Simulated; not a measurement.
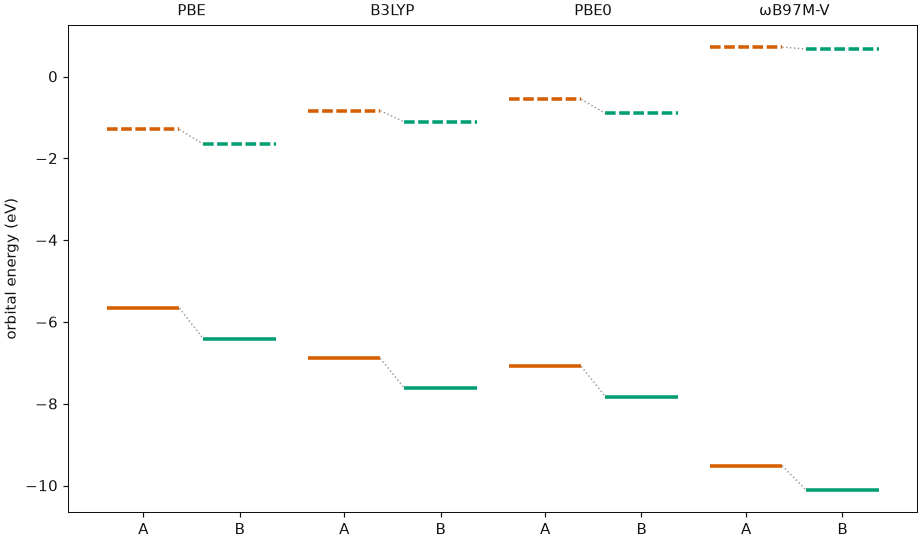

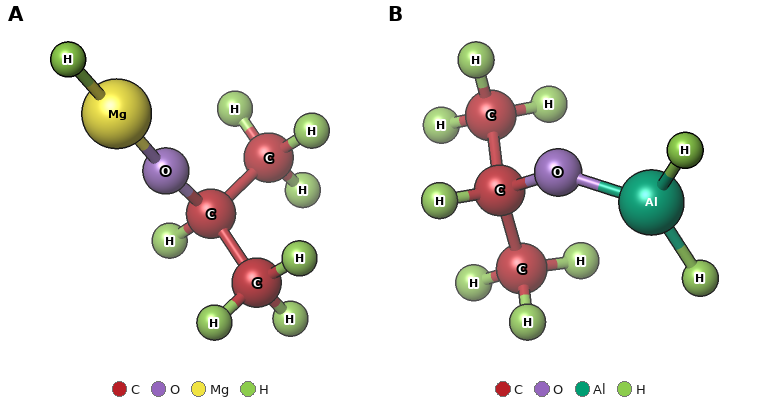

One change: A, C₃H₈MgO (SMILES CC(C)[O][MgH]), becomes B, C₃H₉AlO (SMILES CC(C)[O][AlH2]). MgH on O is replaced by AlH₂. HOMO (solid) and LUMO (dashed) computed in def2-TZVPP at PBE0-D4/def2-TZVP geometries, both minima by their frequencies, gas phase. Empty levels above zero depend strongly on the basis.

**What does the change do to HOMO and LUMO?**

PBE: the HOMO falls by 0.75 eV, the LUMO falls by 0.36 eV, and the separation goes from 4.37 to 4.76 eV. B3LYP: the HOMO falls by 0.73 eV, the LUMO falls by 0.28 eV, and the separation goes from 6.05 to 6.51 eV. PBE0: the HOMO falls by 0.74 eV, the LUMO falls by 0.34 eV, and the separation goes from 6.53 to 6.93 eV. ωB97M-V: the HOMO falls by 0.60 eV, the LUMO falls by 0.05 eV, and the separation goes from 10.24 to 10.79 eV.

**Do the functionals agree on the effect?**

They agree on the direction for both levels; the HOMO shift lies between −0.75 and −0.60 eV and the LUMO shift between −0.36 and −0.05 eV, while the separations themselves differ by up to 6.0 eV between functionals.

Caveats: one conformer of each flexible molecule.
